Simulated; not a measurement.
# A workflow on CH3BF3Ge+ (SMILES [CH3][Ge+]([F])[B](F)F)

Aim: a geometry optimisation (singlet CH3BF3Ge+, HF/3-21G), then a geometry optimisation (singlet CH3BF3Ge+, HF/3-21G), then a band of images between two shapes (singlet CH3BF3Ge+, HF/3-21G), then a transition-state search (singlet CH3BF3Ge+, HF/3-21G) of CH3BF3Ge and its partners. 

The results are computed with an electronic-structure code.

### 1 Starting point

CH3BF3Ge+: 9 atoms, total charge +1, spin state singlet. SMILES: `[CH3][Ge+]([F])[B](F)F`. Geometry: a GFN2-xTB relaxation, a rough one for these elements and not checked as a minimum. The run starts from this shape.

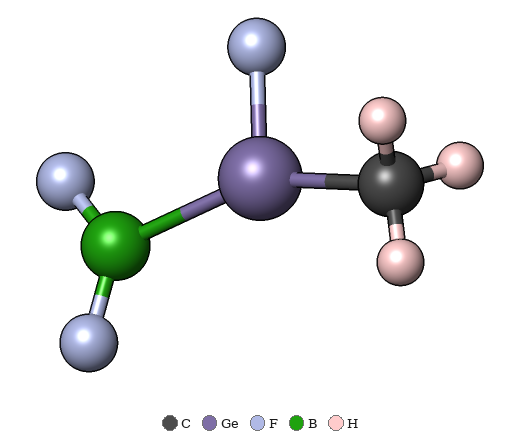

The structure, seen from a chosen angle (carbon dark grey, germanium purple, fluorine light blue, boron green, hydrogen pink).

### 2 A structure relaxation at HF/3-21G (run 1)

run.yaml

```yaml
crystal:
  periodic: [false, false, false]
  atoms:
    - {symbol: C, position_ang: [-1.827570, -0.232630, -0.019740]}
    - {symbol: Ge, position_ang: [0.127990, 0.202360, -0.000590]}
    - {symbol: F, position_ang: [0.165210, 1.931220, -0.020140]}
    - {symbol: B, position_ang: [2.303130, -0.280720, 0.029180]}
    - {symbol: F, position_ang: [3.084040, 0.724700, 0.087070]}
    - {symbol: F, position_ang: [2.676590, -1.500590, -0.012720]}
    - {symbol: H, position_ang: [-2.003290, -1.308940, -0.075000]}
    - {symbol: H, position_ang: [-2.263930, 0.280640, -0.885140]}
    - {symbol: H, position_ang: [-2.262170, 0.183950, 0.897070]}
basis:
  gaussian:
    orbitals: 3-21G.json
total_charge: 1
magnetization:
  spin_polarized: false
hamiltonian:
  xc: hf
relax: {}
```

The basis set 3-21G is read from a file made from the Basis Set Exchange's data (not shown).

Command:

```
dft run run.yaml --threads 1 --pin off --max-ram 2610MiB --events-out events.jsonl --progress --plain --runs-dir runs
```

The log of the run:

```text
Warning: RAYON_NUM_THREADS=1 ignored (pool sized by the plan → 1); use --threads N
The last accepted step is kept in runs//last_step.txt (removed where the run ends without a failure and the disk answers)
[... 339 lines left out ...]
Total energy: -66012.69968917 eV, -2425.9219685622 hartree
[... 9 lines left out ...]
Dipole moment:    -0.806223    -0.373763     0.158165 e Å
```

Run time: 88 s. Hardware: 1 thread of Arm Neoverse V2, shared host; peak memory 0.16 GiB.

The path in brief:

```
step  energy from the first frame kept (eV)  largest force (eV/Å)
   1                                 0.0000                3.0623
   4                                -0.2771                3.4459
   7                                -0.5240                0.1309
  10                                -0.5261                0.0280
  13                                -0.5257                0.6153
  16                                -0.5255                0.5880
  19                                -0.5341                0.5389
  22                                -0.5386                0.2984
  25                                -0.5512                0.0191
  28                                -0.5548                0.3355
  31                                -0.5587                0.0170
  34                                -0.5599                0.1205
  37                                -0.5591                0.1480
  40                                -0.5605                0.1019
  43                                -0.5607                0.0428
  46                                -0.5608                0.0075
  49                                -0.5608                0.0124
  52                                -0.5609                0.0081
```

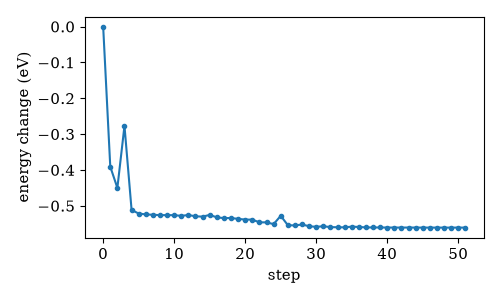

Energy along the run.

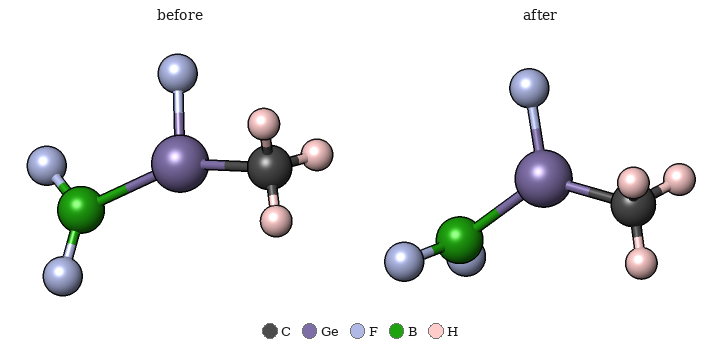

Before and after, at one scale.

After the run. Bond lengths: C1–Ge2 1.914 Å, Ge2–F3 1.670 Å, Ge2–B4 2.102 Å, B4–F5 1.317 Å, B4–F6 1.317 Å, C1–H7 1.083 Å, C1–H8 1.088 Å, C1–H9 1.088 Å. Some angles: C1–Ge2–F3 113.1°, C1–Ge2–B4 133.4°, F3–Ge2–B4 113.4°, Ge2–B4–F5 118.2°, Ge2–B4–F6 118.3°, F5–B4–F6 123.5°, Ge2–C1–H7 112.0°, Ge2–C1–H8 109.8°, Ge2–C1–H9 109.8°, H7–C1–H8 109.0°.

### 3 Rotamer: a structure relaxation at HF/3-21G (run 2)

run.yaml: that of step 2 with these lines changed.

```diff
@@ -9,5 +9,5 @@
     - {symbol: F, position_ang: [2.676590, -1.500590, -0.012720]}
-    - {symbol: H, position_ang: [-2.003290, -1.308940, -0.075000]}
-    - {symbol: H, position_ang: [-2.263930, 0.280640, -0.885140]}
-    - {symbol: H, position_ang: [-2.262170, 0.183950, 0.897070]}
+    - {symbol: H, position_ang: [-2.443929, 0.667492, 0.027763]}
+    - {symbol: H, position_ang: [-2.021302, -0.886056, 0.839490]}
+    - {symbol: H, position_ang: [-2.027435, -0.790339, -0.942763]}
 basis:
@@ -16,4 +16,2 @@
 total_charge: 1
-magnetization:
-  spin_polarized: false
 hamiltonian:
```

The basis set 3-21G is read from a file made from the Basis Set Exchange's data (not shown).

Command:

```
dft run run.yaml --threads 1 --pin off --max-ram 2610MiB --events-out events.jsonl --progress --plain --runs-dir runs
```

The log of the run:

```text
Warning: RAYON_NUM_THREADS=1 ignored (pool sized by the plan → 1); use --threads N
The last accepted step is kept in runs//last_step.txt (removed where the run ends without a failure and the disk answers)
[... 251 lines left out ...]
Total energy: -66012.69968424 eV, -2425.9219683808 hartree
[... 9 lines left out ...]
Dipole moment:    -0.806037    -0.339929     0.220696 e Å
```

It took 66 s on 1 thread of Arm Neoverse V2, shared host; peak memory 0.16 GiB.

Step by step:

```
step  energy from the first frame kept (eV)  largest force (eV/Å)
   1                                 0.0000                3.0102
   3                                -0.5004                0.8272
   5                                -0.5536                0.3451
   7                                -0.5718                0.1318
   9                                -0.5753                0.0442
  11                                -0.5782                0.0844
  13                                -0.5533                0.9542
  15                                -0.5875                0.0698
  17                                -0.5925                0.4696
  19                                -0.6010                0.3498
  21                                -0.6043                0.3915
  23                                -0.6087                0.1523
  25                                -0.6085                0.3369
  27                                -0.6144                0.0813
  29                                -0.6055                0.5230
  31                                -0.6164                0.0109
  33                                -0.6165                0.0425
  35                                -0.6166                0.0294
  37                                -0.6166                0.0230
  38                                -0.6166                0.0014
```

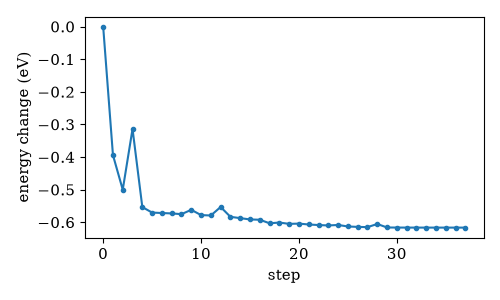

Energy along the run.

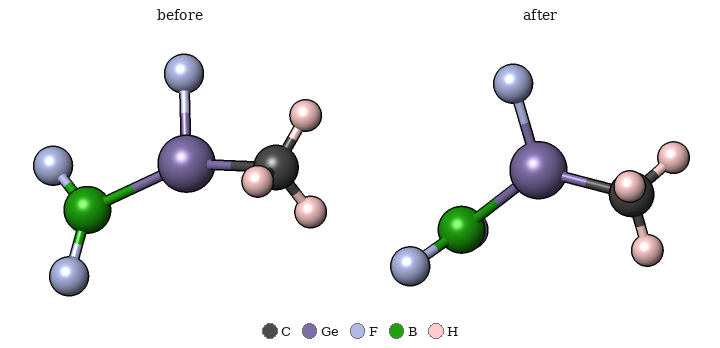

Before and after, at one scale.

After the run. Bond lengths: C1–Ge2 1.914 Å, Ge2–F3 1.670 Å, Ge2–B4 2.102 Å, B4–F5 1.317 Å, B4–F6 1.317 Å, C1–H7 1.088 Å, C1–H8 1.083 Å, C1–H9 1.088 Å. Some angles: C1–Ge2–F3 113.1°, C1–Ge2–B4 133.4°, F3–Ge2–B4 113.5°, Ge2–B4–F5 118.2°, Ge2–B4–F6 118.2°, F5–B4–F6 123.5°, Ge2–C1–H7 109.8°, Ge2–C1–H8 112.0°, Ge2–C1–H9 109.8°, H7–C1–H8 109.0°.

### 4 A band of images between two shapes at HF/3-21G (run 3)

input.yaml

```yaml
crystal:
  periodic: [false, false, false]
  atoms:
    - {symbol: C, position_ang: [-1.620770, -0.222769, 0.142292]}
    - {symbol: Ge, position_ang: [0.121801, 0.502878, -0.174189]}
    - {symbol: F, position_ang: [0.086580, 2.086974, -0.701247]}
    - {symbol: B, position_ang: [2.065812, -0.275473, 0.005157]}
    - {symbol: F, position_ang: [2.678845, -0.159003, 1.165062]}
    - {symbol: F, position_ang: [2.593358, -0.882016, -1.038106]}
    - {symbol: H, position_ang: [-1.576410, -1.252128, 0.475069]}
    - {symbol: H, position_ang: [-2.213333, -0.169483, -0.768426]}
    - {symbol: H, position_ang: [-2.135882, 0.371009, 0.894378]}
basis:
  gaussian: {orbitals: 3-21G.json}
total_charge: 1
hamiltonian: {xc: hf}
neb:
  images: 3
  max_iterations: 60
  optimiser: lbfgs
  final_atoms:
    - {symbol: C, position_ang: [-1.617765, -0.232245, 0.142141]}
    - {symbol: Ge, position_ang: [0.125562, 0.429908, -0.288543]}
    - {symbol: F, position_ang: [0.088629, 1.835641, -1.188955]}
    - {symbol: B, position_ang: [2.071832, -0.242159, 0.133999]}
    - {symbol: F, position_ang: [2.644162, 0.166829, 1.247392]}
    - {symbol: F, position_ang: [2.641253, -1.074809, -0.712668]}
    - {symbol: H, position_ang: [-2.173776, 0.524494, 0.691073]}
    - {symbol: H, position_ang: [-1.572207, -1.136752, 0.735278]}
    - {symbol: H, position_ang: [-2.170967, -0.435471, -0.772166]}
```

The basis set 3-21G is read from a file made from the Basis Set Exchange's data (not shown).

Command:

```
dft run input.yaml --threads 1 --pin off --max-ram 2610MiB --events-out events.jsonl --progress --plain --runs-dir runs
```

The log of the run:

```text
Warning: RAYON_NUM_THREADS=1 ignored (pool sized by the plan → 1); use --threads N
[... 493 lines left out ...]
Total energy: -66012.69220340 eV, -2425.9216934649 hartree
[... 9 lines left out ...]
Dipole moment:    -0.805766    -0.390647     0.125253 e Å
this run last wrote the band of iteration 18 to runs//neb_band.json; this run last wrote the band within `neb.f_tol` of iteration 13 to runs//neb_band_at_f_tol.json
```

It took 96 s on 1 thread of Arm Neoverse V2, shared host; peak memory 0.18 GiB.

### 5 Saddle: a saddle-point search at HF/3-21G (run 4)

in.yaml

```yaml
crystal:
  periodic: [false, false, false]
  atoms:
    - symbol: C
      position_ang: [-1.612914, -0.205673, 0.212505]
    - symbol: Ge
      position_ang: [0.128023, 0.549686, -0.052236]
    - symbol: F
      position_ang: [0.135820, 2.215417, -0.163293]
    - symbol: B
      position_ang: [2.034944, -0.315319, -0.230096]
    - symbol: F
      position_ang: [2.733182, -0.517302, 0.868372]
    - symbol: F
      position_ang: [2.454453, -0.659149, -1.430420]
    - symbol: H
      position_ang: [-1.651914, -0.767142, 1.142188]
    - symbol: H
      position_ang: [-1.865886, -0.884270, -0.597772]
    - symbol: H
      position_ang: [-2.355706, 0.583740, 0.250742]
basis:
  gaussian:
    orbitals: 3-21G.json
total_charge: 1
hamiltonian:
  xc: hf
saddle:
  max_steps: 60
```

The basis set 3-21G is read from a file made from the Basis Set Exchange's data (not shown).

Command:

```
dft run in.yaml --threads 1 --pin off --max-ram 2610MiB --events-out events.jsonl --progress --plain --runs-dir runs
```

The log of the run:

```text
Warning: RAYON_NUM_THREADS=1 ignored (pool sized by the plan → 1); use --threads N
[... 225 lines left out ...]
    - [-0.00943909, -0.02533832, 0.05628739]
```

It took 47 s on 1 thread of Arm Neoverse V2, shared host; peak memory 0.16 GiB.

The run stopped without converging.

### 6 What came out

| quantity | value |
| --- | --- |
| run 1, HF/3-21G: total energy at the end | -2425.92197 Eh |
| rotamer: total energy at the end | -2425.92197 Eh |
| run 3, HF/3-21G: total energy | -2425.92169 Eh |
| saddle | no result (not converged) |

The optimisation (run 1, HF/3-21G) took 51 steps and changed the energy by -0.561 eV. Mulliken charges (run 1, HF/3-21G) run from -1.13 on C1 to +1.62 on Ge2. The optimisation (rotamer) took 37 steps and changed the energy by -0.617 eV. Mulliken charges (run 3, HF/3-21G) run from -1.13 on C1 to +1.62 on Ge2. 1 of the 4 runs gave no usable result.
